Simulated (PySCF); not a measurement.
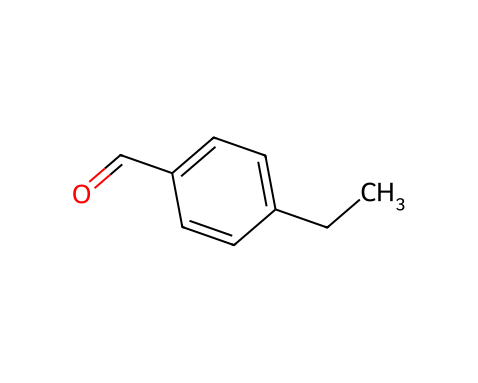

A structural formula.

Transcribe the drawing into SMILES.

Answer. CCc1ccc(C=O)cc1

Give the formula, hydrogens included.

Answer. C9H10O.

An optimisation with PBE0-D3(BJ)/def2-SVP gave a structure of which point group?

Answer. C1. Other conformers may differ.

More results for the same structure follow; atom numbers are the same in all pictures, views and colours differ. Computed geometry: PBE0-D3(BJ)/def2-SVP optimisation. No frequency run is at hand to confirm it as a minimum.

### Ring current

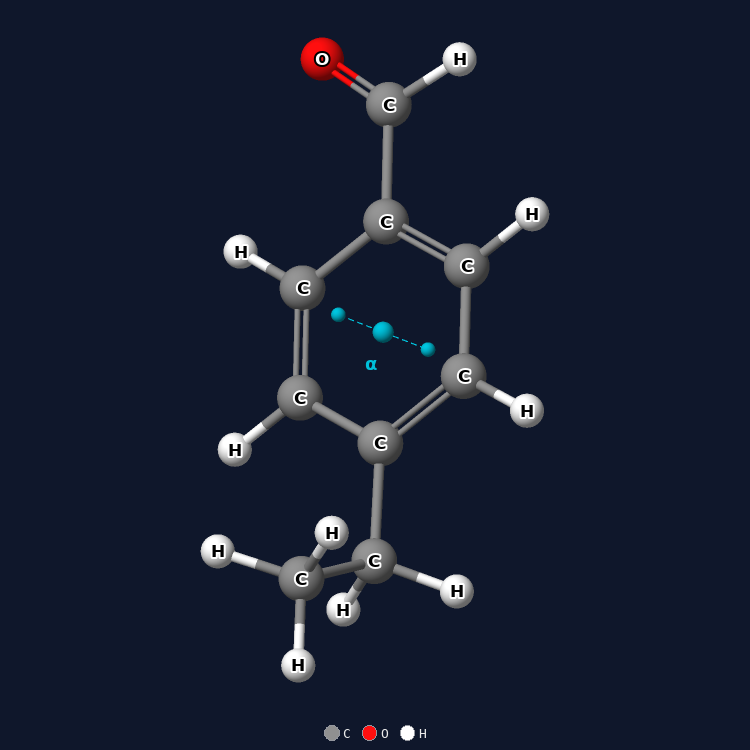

The small points mark where nucleus-independent chemical shifts (NICS) were computed: at the centre of each lettered ring and 1 Å above and below it. No frequency run is at hand to confirm it as a minimum. Properties computed with GIAO PBE0/pcSseg-1 NMR shielding, non-relativistic, IEF-PCM dichloromethane (PySCF 2.14.0).

Give NICS(0), NICS(1) and the out-of-plane component NICS(1)zz for each ring (means of the two sides).

```tsv
ring	members	NICS(0)	NICS(1)	NICS(1)zz
α	C6	−7.9	−11.1	−26.5
```

Values in ppm.

What do the values say about the ring currents?

Answer. Ring α: diatropic, as in an aromatic ring. NICS is one index among several.

### Dipole moment

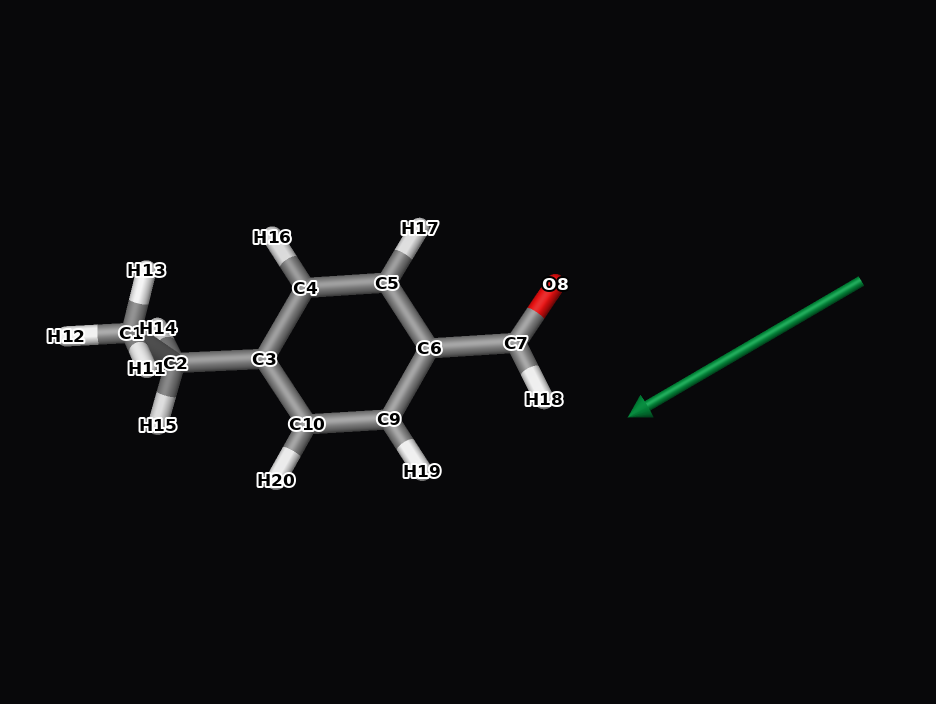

The arrow beside the molecule shows the direction of the dipole moment, from the negative to the positive end (its length means nothing). No frequency run is at hand to confirm it as a minimum. Method: PBE0/pcSseg-1 in acetone (IEF-PCM) (PySCF 2.14.0).

Estimate the dipole moment.

Answer. 5.08 D; it points from the side of O8 to the side of H12 (the outermost atoms at the two ends).

### NMR shielding

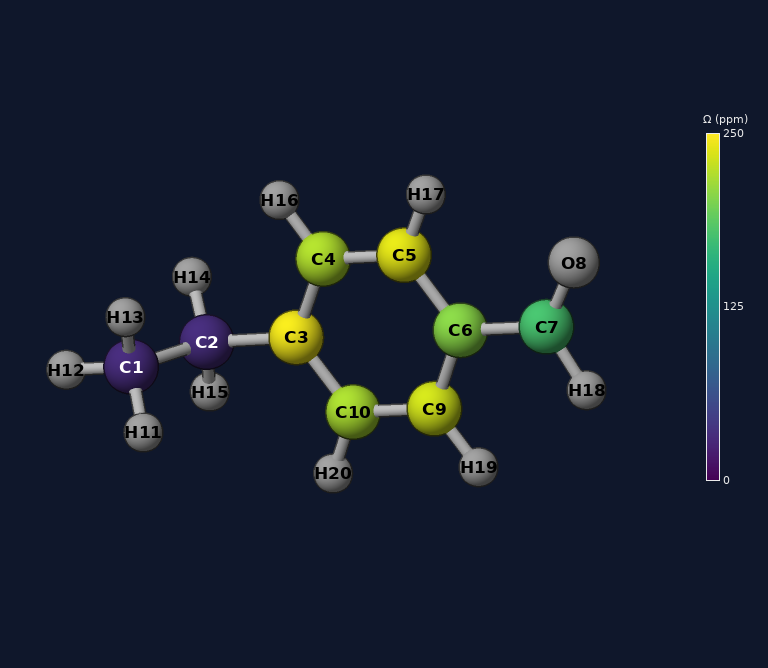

The C atoms are coloured by the span of their shielding tensor. No frequency run is at hand to confirm it as a minimum. Level of theory: GIAO PBE0/pcSseg-1 NMR shielding, non-relativistic, IEF-PCM acetone (PySCF 2.14.0). Principal shieldings σ11 ≤ σ22 ≤ σ33, span Ω = σ33 − σ11, skew κ = 3(σiso − σ22)/Ω.

Give the shielding tensors of the C atoms.

```csv
atom,σ11,σ22,σ33,σiso,Ω,κ
C1,152.9,155.1,184.7,164.2,31.9,0.86
C2,138.9,143.5,171.2,151.2,32.3,0.71
C3,−73.6,−28.3,171.1,23.1,244.6,0.63
C4,−53.9,36.2,165.8,49.4,219.7,0.18
C5,−53.8,25.6,184.5,52.1,238.3,0.33
C6,−38.2,11.9,167.0,46.9,205.2,0.51
C7,−94.1,−31.1,83.3,−14.0,177.4,0.29
C9,−58.8,14.5,173.5,43.1,232.3,0.37
C10,−54.4,38.7,163.4,49.3,217.8,0.15
```

Shieldings and span in ppm.

### Quadrupole coupling

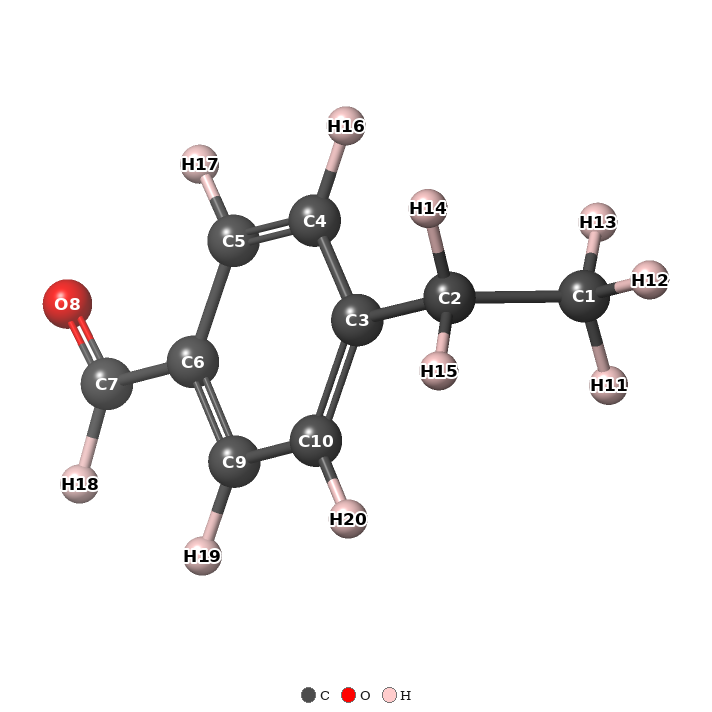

No frequency run is at hand to confirm it as a minimum. Electric field gradients from the ground-state density, PBE0/pcSseg-1 in acetone (IEF-PCM) (PySCF 2.14.0), non-relativistic apart from any core potentials.

Give the largest field-gradient component, the quadrupole coupling constant and the asymmetry for 17O at O8 (Q = −25.6 mb), 2H at H11 (Q = 2.86 mb), 2H at H12 (Q = 2.86 mb).

```json
{"atom": "O8", "V_zz (a.u.)": "−1.906", "e²qQ/h (MHz)": "11.47", "η": "0.42"}
{"atom": "H11", "V_zz (a.u.)": "0.290", "e²qQ/h (MHz)": "0.195", "η": "0.03"}
{"atom": "H12", "V_zz (a.u.)": "0.291", "e²qQ/h (MHz)": "0.196", "η": "0.02"}
```

Wall times with 20 atoms in the input: PBE0/pcSseg-1 NMR shielding (2 runs), 64 to 65 s each; PBE0-D3(BJ)/def2-SVP geometry optimisation, 2.9 min. They ran on one thread (processor not recorded). This isn't a like-for-like benchmark.
